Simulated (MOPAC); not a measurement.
# Si2H3O3F3: frequency calculation (part 1 of 3)

Si2H3O3F3, SMILES O[SiH](O)O[Si](F)(F)F, computed with PM7, closed shell, dispersion built in (MOPAC 23.2.5).

The geometry was optimised with PM7.

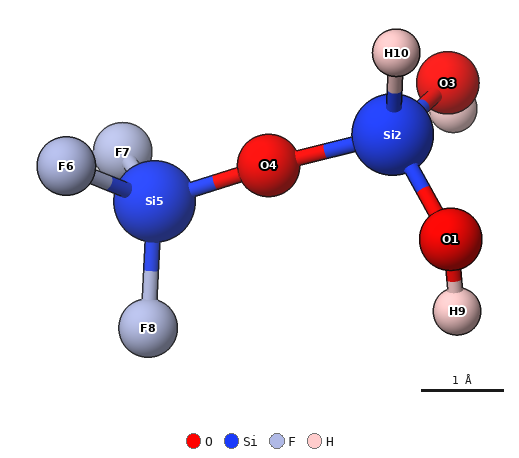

**Figure 1.** The input geometry (ball-and-stick view, seen at a tilt; atoms are numbered from 1 in the order of the input). Bond lengths as drawn: F–Si 1.56 Å, H–O 0.96 Å, H–Si 1.46 Å and O–Si 1.53 to 1.61 Å.

The input (mol.mop):
```
PM7 FORCE THERMO(200,600,200) AUX(PRECISION=6) THREADS=1
job F3H3O3Si2

O     -0.313158 1    -1.381110 1     1.669627 1
Si     0.709442 1    -0.452423 1     0.922448 1
O      1.817562 1    -1.212318 1     0.109682 1
O     -0.109596 1     0.493833 1    -0.093295 1
Si    -0.926342 1     1.290736 1    -1.109268 1
F     -1.166897 1     2.754414 1    -0.633747 1
F     -0.207451 1     1.352502 1    -2.491807 1
F     -2.321742 1     0.633717 1    -1.346484 1
H     -0.996273 1    -1.963032 1     1.329966 1
H      1.390158 1     0.341352 1     1.938232 1
H      1.758595 1    -1.743387 1    -0.687041 1
```

Hardware: 1 thread of Arm Neoverse N1, 98 GiB of memory available, shared host.

Command:
```bash
mopac mol.mop
```

The program's output:
```
MOPAC v23.2.5
PM7 CALCULATION RESULTS

 *  PM7        - The PM7 Hamiltonian to be used
 *  FORCE      - FORCE CALCULATION SPECIFIED
 *  THREADS=1  - MULTI-THREADING NOT USED
 *  AUX        - OUTPUT AUXILIARY INFORMATION
 *  THERMO     - THERMODYNAMIC QUANTITIES TO BE CALCULATED
PM7 FORCE THERMO(200,600,200) AUX(PRECISION=6) THREADS=1
 job F3H3O3Si2

   ATOM   CHEMICAL          X               Y               Z
  NUMBER   SYMBOL      (ANGSTROMS)     (ANGSTROMS)     (ANGSTROMS)

     1       O         -0.31315800  *  -1.38111000  *   1.66962700  *
     2      Si          0.70944200  *  -0.45242300  *   0.92244800  *
     3       O          1.81756200  *  -1.21231800  *   0.10968200  *
     4       O         -0.10959600  *   0.49383300  *  -0.09329500  *
     5      Si         -0.92634200  *   1.29073600  *  -1.10926800  *
     6       F         -1.16689700  *   2.75441400  *  -0.63374700  *
     7       F         -0.20745100  *   1.35250200  *  -2.49180700  *
     8       F         -2.32174200  *   0.63371700  *  -1.34648400  *
     9       H         -0.99627300  *  -1.96303200  *   1.32996600  *
    10       H          1.39015800  *   0.34135200  *   1.93823200  *
    11       H          1.75859500  *  -1.74338700  *  -0.68704100  *

          CARTESIAN COORDINATES

    NO.       ATOM           X           Y           Z

     1         O         -0.3132     -1.3811      1.6696
     2        Si          0.7094     -0.4524      0.9224
     3         O          1.8176     -1.2123      0.1097
     4         O         -0.1096      0.4938     -0.0933
     5        Si         -0.9263      1.2907     -1.1093
     6         F         -1.1669      2.7544     -0.6337
     7         F         -0.2075      1.3525     -2.4918
     8         F         -2.3217      0.6337     -1.3465
     9         H         -0.9963     -1.9630      1.3300
    10         H          1.3902      0.3414      1.9382
    11         H          1.7586     -1.7434     -0.6870

           Empirical Formula: H3 O3 Si2 F3  =    11 atoms

      MOLECULAR POINT GROUP   :   C1

      RHF CALCULATION, NO. OF DOUBLY OCCUPIED LEVELS = 25

          HEAT OF FORMATION =    -540.049766 KCALS/MOLE

          CARTESIAN COORDINATE DERIVATIVES

   NUMBER  ATOM         X            Y            Z

     1       O     -0.029146     0.005809     0.012614
     2      Si      0.020436     0.004960     0.013360
     3       O     -0.019371     0.006987     0.028827
     4       O      0.002111    -0.001554     0.006853
     5      Si     -0.018063     0.037342    -0.009299
     6       F     -0.029725    -0.018696     0.000156
     7       F      0.019526    -0.016262     0.002534
     8       F      0.031801     0.018725    -0.004460
     9       H      0.016149    -0.021137    -0.028806
    10       H      0.014270    -0.002603    -0.015932
    11       H     -0.007990    -0.013574    -0.005848

 DIPOLE           X         Y         Z       TOTAL
 POINT-CHG.    -0.846     1.354    -1.599     2.259
 HYBRID        -0.494     0.766     1.620     1.859
 SUM           -1.339     2.120     0.020     2.508

          GRADIENT NORM =   0.10164

          TIME FOR SCF CALCULATION =    0.02

          TIME FOR DERIVATIVES     =    0.00

          MOLECULAR WEIGHT =  164.19

          ROTATIONAL CONSTANTS IN CM(-1)

          A =    0.08692813   B =    0.02785188   C =    0.02574134

           PRINCIPAL MOMENTS OF INERTIA IN UNITS OF 10**(-40)*GRAM-CM**2

          A =      322.0218   B =     1005.0578   C =     1087.4629

          ORIENTATION OF MOLECULE IN FORCE CALCULATION

    NO.       ATOM         X         Y         Z

     1          O      -2.0611    0.7771   -1.6491
     2         Si      -0.4906    0.7771   -1.6491
     3          O       0.1683    2.2025   -1.6491
     4          O       0.0189   -0.0204   -0.3444
     5         Si       0.4417   -0.6963    0.9590
     6          F       0.9244   -2.1578    0.7195
     7          F       1.6041    0.0807    1.6498
     8          F      -0.7426   -0.7482    1.9739
     9          H      -2.6884    1.0399   -0.9723
    10          H      -0.0612    0.1055   -2.8697
    11          H       0.1949    2.8818   -0.9722

    FIRST DERIVATIVES WILL BE USED IN THE CALCULATION OF SECOND DERIVATIVES

          ESTIMATED TIME TO COMPLETE CALCULATION =        1.03 SECONDS

    FOR POINT-GROUP C1   THERE ARE   1 UNIQUE SYMMETRY FUNCTIONS.

 STEP:   1 TIME =     0.02 SECS, INTEGRAL =      0.02 TIME LEFT: 172799.97
 STEP:   2 TIME =     0.02 SECS, INTEGRAL =      0.04 TIME LEFT: 172799.95
 STEP:   3 TIME =     0.02 SECS, INTEGRAL =      0.05 TIME LEFT: 172799.93
 STEP:   4 TIME =     0.02 SECS, INTEGRAL =      0.08 TIME LEFT: 172799.91
 STEP:   5 TIME =     0.02 SECS, INTEGRAL =      0.10 TIME LEFT: 172799.88
 STEP:   6 TIME =     0.02 SECS, INTEGRAL =      0.12 TIME LEFT: 172799.87
 STEP:   7 TIME =     0.02 SECS, INTEGRAL =      0.14 TIME LEFT: 172799.84
 STEP:   8 TIME =     0.02 SECS, INTEGRAL =      0.16 TIME LEFT: 172799.83
 STEP:   9 TIME =     0.02 SECS, INTEGRAL =      0.18 TIME LEFT: 172799.80
 STEP:  10 TIME =     0.02 SECS, INTEGRAL =      0.20 TIME LEFT: 172799.79
 STEP:  11 TIME =     0.02 SECS, INTEGRAL =      0.22 TIME LEFT: 172799.77
 STEP:  12 TIME =     0.02 SECS, INTEGRAL =      0.23 TIME LEFT: 172799.75
 STEP:  13 TIME =     0.02 SECS, INTEGRAL =      0.26 TIME LEFT: 172799.73
 STEP:  14 TIME =     0.02 SECS, INTEGRAL =      0.28 TIME LEFT: 172799.70
 STEP:  15 TIME =     0.02 SECS, INTEGRAL =      0.30 TIME LEFT: 172799.69
 STEP:  16 TIME =     0.02 SECS, INTEGRAL =      0.32 TIME LEFT: 172799.66
 STEP:  17 TIME =     0.02 SECS, INTEGRAL =      0.34 TIME LEFT: 172799.65
 STEP:  18 TIME =     0.02 SECS, INTEGRAL =      0.36 TIME LEFT: 172799.62
 STEP:  19 TIME =     0.02 SECS, INTEGRAL =      0.38 TIME LEFT: 172799.61
 STEP:  20 TIME =     0.02 SECS, INTEGRAL =      0.40 TIME LEFT: 172799.59
 STEP:  21 TIME =     0.02 SECS, INTEGRAL =      0.41 TIME LEFT: 172799.57
 STEP:  22 TIME =     0.02 SECS, INTEGRAL =      0.44 TIME LEFT: 172799.55
 STEP:  23 TIME =     0.02 SECS, INTEGRAL =      0.46 TIME LEFT: 172799.52
 STEP:  24 TIME =     0.02 SECS, INTEGRAL =      0.48 TIME LEFT: 172799.51
 STEP:  25 TIME =     0.02 SECS, INTEGRAL =      0.50 TIME LEFT: 172799.48
 STEP:  26 TIME =     0.02 SECS, INTEGRAL =      0.52 TIME LEFT: 172799.47
 STEP:  27 TIME =     0.02 SECS, INTEGRAL =      0.54 TIME LEFT: 172799.45
 STEP:  28 TIME =     0.02 SECS, INTEGRAL =      0.55 TIME LEFT: 172799.43
 STEP:  29 TIME =     0.02 SECS, INTEGRAL =      0.57 TIME LEFT: 172799.41
 STEP:  30 TIME =     0.02 SECS, INTEGRAL =      0.59 TIME LEFT: 172799.39
 STEP:  31 TIME =     0.02 SECS, INTEGRAL =      0.61 TIME LEFT: 172799.38
 STEP:  32 TIME =     0.02 SECS, INTEGRAL =      0.62 TIME LEFT: 172799.36
 STEP:  33 TIME =     0.02 SECS, INTEGRAL =      0.65 TIME LEFT: 172799.34

(To convert to Hartree/Bohr^2, multiply by (10^(-21) x N x a0^2)/(4.184 x 627.51) =  0.0642)

           FORCE MATRIX IN MILLIDYNES/ANGSTROM

                  O  1      Si  2       O  3       O  4      Si  5       F  6
 ------------------------------------------------------------------------------
     O    1   7.104627
    Si    2   3.801398  11.204780
     O    3   0.474698   3.803908   7.108032
     O    4   0.609563   2.880404   0.608707   8.910291
    Si    5   0.209126   1.415090   0.208047   4.474703  13.892075
     F    6   0.037126   0.099222   0.038501   0.414567   5.203995   5.755564
     F    7   0.040397   0.114447   0.046442   0.421573   5.170318   0.310469
     F    8   0.048240   0.118604   0.040161   0.424874   5.153253   0.310451
     H    9   3.591859   0.931423   0.107440   0.135936   0.093832   0.012511
     H   10   0.208200   2.920892   0.208440   0.206223   0.048589   0.007484
     H   11   0.107172   0.931626   3.592584   0.135298   0.092683   0.012650

                  F  7       F  8       H  9       H 10       H 11
 ------------------------------------------------------------------
     F    7   5.732671
     F    8   0.315114   5.718944
     H    9   0.014071   0.021481   4.261833
     H   10   0.009747   0.011978   0.041962   3.167433
     H   11   0.019296   0.015462   0.037425   0.041685   4.263102

          HEAT OF FORMATION =    -540.049766 KCALS/MOLE

          ZERO POINT ENERGY      28.890 KCAL/MOL

           NORMAL COORDINATE ANALYSIS (Total motion = 1 Angstrom)

   Root No.       1         2         3         4         5         6         7         8

                 1 A       2 A       3 A       4 A       5 A       6 A       7 A       8 A

                  10.0      71.0      77.1     191.1     198.1     234.9     235.7     269.1

           1   -0.0200    0.0003   -0.0058   -0.0423   -0.0147   -0.0030   -0.0089    0.0289
           2    0.0912    0.0544    0.0092    0.0271    0.0707    0.0717   -0.0252   -0.0466
           3    0.0657   -0.1065    0.0813   -0.0587   -0.0660   -0.0391   -0.0117    0.0379
           4   -0.0201   -0.0006   -0.0055   -0.0439   -0.0146   -0.0039   -0.0120    0.0274
           5   -0.0127    0.0003    0.0087   -0.0290    0.0188   -0.0020   -0.0068    0.0194
           6   -0.0000   -0.0003   -0.0006   -0.0006    0.0091   -0.0220    0.0028   -0.0006
           7    0.0745    0.0486   -0.0086    0.0124   -0.0543   -0.0786   -0.0123   -0.0274
           8   -0.0564   -0.0215    0.0103   -0.0532    0.0373    0.0338   -0.0037    0.0463
           9   -0.0659    0.1116    0.0744    0.0642   -0.0609   -0.0306    0.0171   -0.0391
          10   -0.0182   -0.1060    0.0616   -0.0205   -0.0186    0.0560    0.0393   -0.0136
          11   -0.0113   -0.0724   -0.0896   -0.0143    0.0252   -0.0544    0.0366   -0.0067
          12    0.0001   -0.0037   -0.0874   -0.0011    0.0253   -0.0628    0.0080    0.0002
          13   -0.0046   -0.0152    0.0093    0.0188    0.0100    0.0191    0.0084   -0.0595
          14   -0.0030   -0.0106   -0.0136    0.0131   -0.0137   -0.0224    0.0086   -0.0373
          15   -0.0000   -0.0011   -0.0307   -0.0001    0.0041   -0.0231    0.0025   -0.0008
          16    0.0745    0.0296    0.0189    0.0712    0.0557   -0.0247   -0.0313    0.0899
          17    0.0243   -0.0007   -0.0300    0.0378   -0.0211   -0.0445   -0.0054    0.0132
          18   -0.0071    0.0306    0.0956   -0.0454    0.1352    0.0108    0.0117   -0.0109
          19   -0.0550   -0.0071   -0.0218    0.0285    0.0598   -0.0753    0.0119   -0.0317
          20    0.0506    0.0668    0.0344   -0.0749   -0.0667    0.0097    0.0230   -0.0445
          21    0.0251   -0.0997   -0.0319    0.0823   -0.0193    0.1017   -0.0159   -0.0431
          22   -0.0167    0.0468   -0.0415   -0.0193   -0.0274    0.1019   -0.0039   -0.0160
          23   -0.0734   -0.0191    0.0607    0.0957   -0.0420    0.0134   -0.0324    0.0545
          24   -0.0181    0.0697   -0.0847   -0.0400   -0.0401    0.0737   -0.0159    0.0566
          25    0.0253   -0.0352    0.0278   -0.0574   -0.0413    0.0004   -0.0136    0.0434
          26    0.1479    0.0359   -0.0344    0.1232    0.1284    0.2679    0.2961    0.2266
          27    0.0855   -0.1317    0.1291   -0.1077   -0.1140   -0.1128   -0.1375   -0.0532
          28   -0.1158    0.0557   -0.0621   -0.0545    0.0181   -0.0213   -0.0494    0.0080
          29   -0.0739    0.0410    0.0934   -0.0323   -0.0314   -0.0038   -0.0322    0.0084
          30   -0.0000   -0.0028   -0.0664   -0.0025    0.0467   -0.0274    0.0036   -0.0014
          31    0.1488    0.0196    0.0167    0.0954   -0.1169   -0.0342    0.3140    0.2439
          32   -0.0407   -0.0496   -0.0354   -0.1116    0.0942    0.0079   -0.1554   -0.0614
          33   -0.0844    0.1403    0.1187    0.1175   -0.1165   -0.0091    0.1533    0.0570

   Root No.       9        10        11        12        13        14        15        16

                 9 A      10 A      11 A      12 A      13 A      14 A      15 A      16 A

                 284.4     310.8     363.2     379.4     380.7     557.1     745.6     757.3

           1   -0.0257    0.0251   -0.0148    0.0024   -0.0409    0.0493    0.0821   -0.0194
           2   -0.0479    0.0412   -0.0555    0.0405    0.0232    0.0136    0.0059   -0.0025
           3    0.0020    0.0369    0.0150    0.0206   -0.0683    0.0030    0.0162   -0.0201
           4   -0.0259    0.0249   -0.0125    0.0052   -0.0389    0.0193   -0.0167    0.0207
           5    0.0401   -0.0393    0.0167   -0.0458    0.0143   -0.0302    0.0272   -0.0323
           6   -0.0382   -0.0539    0.0114   -0.0566    0.0470    0.0945   -0.0079    0.0294
           7    0.0555   -0.0487    0.0577   -0.0096    0.0312   -0.0331   -0.0408    0.0104
           8    0.0021   -0.0052   -0.0132   -0.0406   -0.0221   -0.0392   -0.0739    0.0167
           9    0.0027    0.0370    0.0178    0.0671   -0.0106    0.0031    0.0172   -0.0203
          10   -0.0170    0.0329    0.0101    0.0428    0.1642   -0.0070   -0.0082   -0.0038
          11    0.0248   -0.0489    0.0004    0.1452    0.0047    0.0089    0.0132    0.0058
          12   -0.0300   -0.0616   -0.0184    0.0448   -0.0360   -0.0085   -0.0032    0.0166
          13   -0.0116   -0.0429   -0.0075   -0.0205   -0.0377   -0.0233   -0.0009    0.0024
          14    0.0214    0.0666    0.0077   -0.0265   -0.0137    0.0374    0.0014   -0.0040
          15   -0.0315    0.0238   -0.0146   -0.0319    0.0278   -0.0743   -0.0026    0.0077
          16    0.0033   -0.0107   -0.0000    0.0287    0.0241   -0.0176    0.0066   -0.0084
          17    0.0127    0.0875    0.0072   -0.0225    0.0143    0.0589   -0.0203    0.0255
          18    0.0585   -0.0013    0.0068    0.0242   -0.0188    0.0233   -0.0034    0.0050
          19   -0.0061    0.0565   -0.0060   -0.0452   -0.0053   -0.0492    0.0147   -0.0194
          20   -0.0465   -0.0528   -0.0084   -0.0070   -0.0053   -0.0408    0.0106   -0.0132
          21    0.0349   -0.0089   -0.0019   -0.0277   -0.0433   -0.0189    0.0086   -0.0111
          22    0.0414   -0.0245    0.0083    0.0188   -0.0262    0.0573   -0.0152    0.0198
          23   -0.0293   -0.0689   -0.0040    0.0203   -0.0037   -0.0028    0.0000    0.0006
          24    0.0276    0.0419    0.0020    0.0150    0.0531   -0.0342    0.0122   -0.0164
          25   -0.0251    0.0840   -0.0284    0.0683   -0.1307   -0.0557   -0.1064    0.0585
          26   -0.2188    0.1256    0.3460   -0.0050   -0.2715   -0.1034   -0.0357    0.0589
          27    0.0721    0.0568   -0.1550    0.1017   -0.0434   -0.0652   -0.1790    0.0465
          28   -0.0541    0.0031    0.0016    0.0052   -0.0626    0.0835   -0.1265   -0.2710
          29    0.0867   -0.0071   -0.0094   -0.0694    0.0238   -0.1300    0.2036    0.4237
          30   -0.0745   -0.0742    0.0295   -0.0358    0.0269    0.1675   -0.1470   -0.3239
          31    0.1923   -0.1358   -0.3027   -0.2533    0.0122    0.1157    0.0828   -0.0778
          32   -0.0619   -0.0297    0.1647   -0.0385    0.0401    0.0089    0.0881   -0.0294
          33    0.0648    0.0628   -0.1474    0.0814   -0.0732   -0.0676   -0.1891    0.0480

   Root No.      17        18        19        20        21        22        23        24

                17 A      18 A      19 A      20 A      21 A      22 A      23 A      24 A

                 768.8     782.1     853.8     950.7     954.7     970.0     971.6    1087.5
```

The MOPAC run behind this (11 atoms in its input) needed 0.71 s of wall time on one thread of Arm Neoverse N1. The machine was shared with other jobs, which can slow a run.
